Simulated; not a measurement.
# Wannier-function calculation of GaSb

System: GaSb (slab, 2 atoms in the cell).
Method: DFT, PBE, plane waves, PAW.

The geometry comes from this level: r2SCAN.

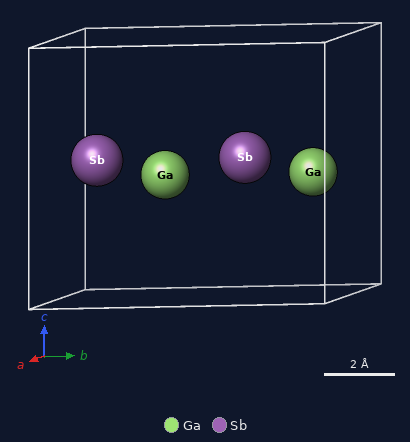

Fig. 1: The structure (spheres-only view of the 1 × 2 repeat of the cell, with the vacuum cut short, seen slightly off an axis).

### Input
```yaml
crystal:
  lattice:
    - [4.3260953433, 0.0, 0.0]
    - [-2.1630476717, 3.7465084664, 0.0]
    - [0.0, 0.0, 24.6]
  atoms:
    - { symbol: Ga, position: [0.3333333333, 0.6666666667, 0.3202174104] }
    - { symbol: Sb, position: [0.6666666667, 0.3333333333, 0.3464492562] }
  periodic: [true, true, false]
kpoints:
  mp_grid: { grid: [6, 6, 1] }
  band_path:
    path:
      - [0, 0, 0]
      - [0.5, 0, 0]
      - [0.3333333333333, 0.3333333333333, 0]
      - [0, 0, 0]
    npoints: 10
hamiltonian:
  xc: pbe
scf:
  occupations: { method: fixed }
  n_extra_bands: 6
output:
  forces: false
  stress: false
  eigenvalues: true
  wannier:
    kmesh: [6, 6, 1]
    projections: [{ species: Sb, l: s, shell: 5 }, { species: Sb, l: p, shell: 5 }]
    minimise: true
    write_hr: true
    conv_tol: 1.0e-08
    max_iter: 1000
    disentanglement: { window: [-12.93, -0.01], frozen_window: [-16.93, 3.99] }
```

Command:
```bash
dft run input.yaml --threads 4 --pin off --max-ram 5529MiB --backend cpu --events-out ev --progress --plain --runs-dir out
```

### The program's output
```
Error: invalid value for `output.wannier.disentanglement.frozen_window`: [-16.93, 3.99] eV must nest inside the outer window [-12.93, -0.01] eV
```

### Outcome

```tsv
quantity	value
outcome	refused by the program
hardware	4 threads of Arm Neoverse V1, 24 GiB of memory available, shared host
```

### What went wrong

Some settings of this run were drawn to be unusual or wrong. The program refused the input: “invalid value for `output.wannier.disentanglement.frozen_window`: [-16.93, 3.99] eV must nest inside the outer window [-12.93, -0.01] eV”

Timing: the run behind this (2 atoms in its input) lasted 0.05 s of wall time on 4 threads of Arm Neoverse V1. The machine was shared, so the time is rough. The program was a development build.
